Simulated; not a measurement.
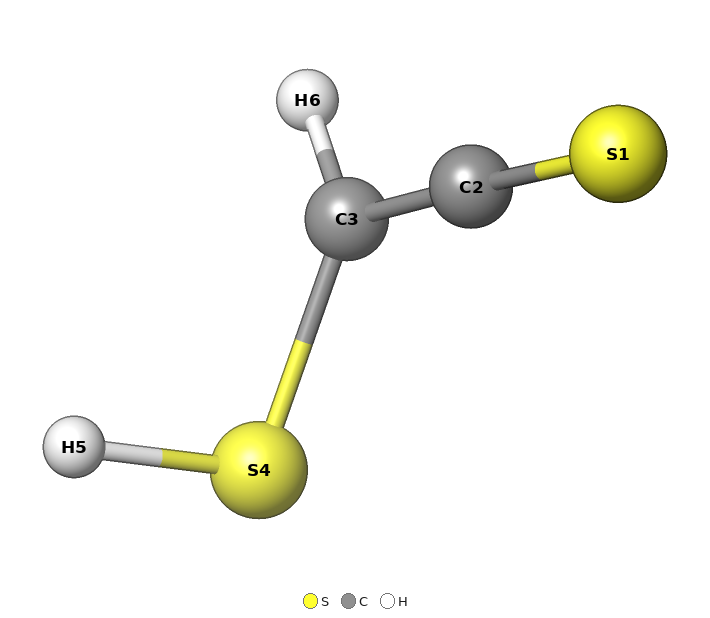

The atoms are numbered. Computed geometry: PBE-D4/def2-SVP optimisation. No frequency run is at hand to confirm it as a minimum.

Which atoms are bonded, and how long are the bonds?

```
 bond  length (Å)
S1–C2       1.568
C2–C3       1.330
C3–S4       1.785
C3–H6       1.103
S4–H5       1.371
```

Run time: a run of the calculation behind this (6 atoms in its input) took 16 s (wall time) on 2 threads of Intel Xeon Platinum 8259CL. The host was shared, and the program was a development build.
